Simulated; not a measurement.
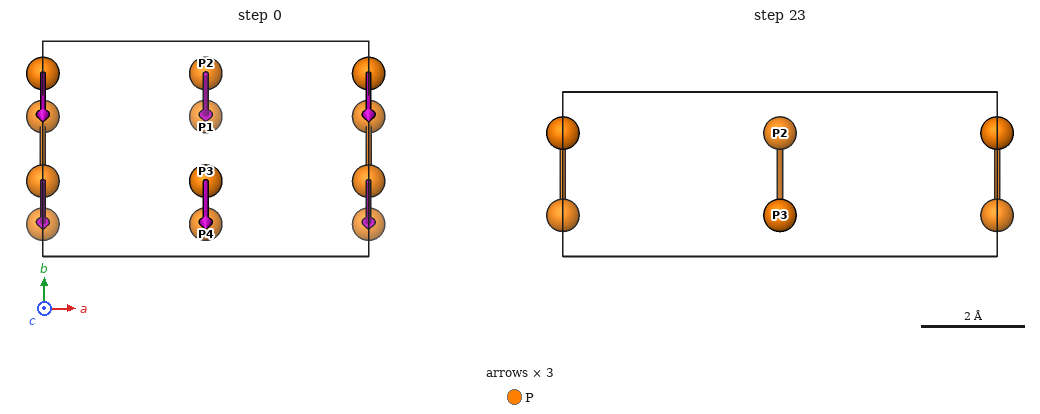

The structure of a crystal of P (built on the iodine_64 type) (coarse preliminary run) before (left) and after (right) a relaxation, at one scale. The purple arrows give the displacements (the part carried along by the change of the cell is left out), 3 times their true length.

The picture is a ball-and-stick view of the conventional cell (2 times the calculation's cell), seen along the c axis. Lengths and directions refer to the drawn axes.

Case: iodine type (Cmce, No. 64).

Computed with an electronic-structure code, DFT PBE, scalar-relativistic, plane waves, PAW. Settings: plane-wave cutoff 420 eV; k-point mesh 6 × 6 × 2; occupations gaussian; smearing width 0.1 eV; no spin polarisation; cell and atoms relaxed; force threshold 0.04 eV/Å; at most 70 steps.

### Describe what moved and what it gained.

Over 19 accepted moves (23 points after the start) the energy falls by 1110 meV per atom. Largest force component: 2.1 eV/Å at the start, 0.0076 eV/Å at the end. Pressure: −12.68 GPa at the start and 0.07 GPa at the end. The line search rejected the trial steps at points 2, 10 of the run. At 2 points the geometry stayed and the basis and grid were re-selected for the new cell (energy shift of 5.8 meV per atom at most each time). The largest moves relative to the cell, 0.48 Å, are those of P1, P2, P3 and P4. P3 goes along [0 −3 1]. The volume changes by +5.4 %, with a 6.376 → 8.498 Å (+33.3 %), b 4.214 → 3.219 Å (−23.6 %), c 8.595 → 8.894 Å (+3.5 %). Some distances before and after: P1–P3 3.570 → 2.114 Å, P1–P3 (another image) 2.376 → 2.113 Å. New bonds form: P1–P3 (3.57 → 2.11 Å), P2–P4 (3.57 → 2.11 Å). The space group (tolerance 0.01 Å) goes from Cmce (No. 64) to Cmme (No. 67).

Run time: the PBE cell relaxation behind this (4 atoms in its input) took 76 s of wall time on one thread (processor not recorded). The program was a development build.
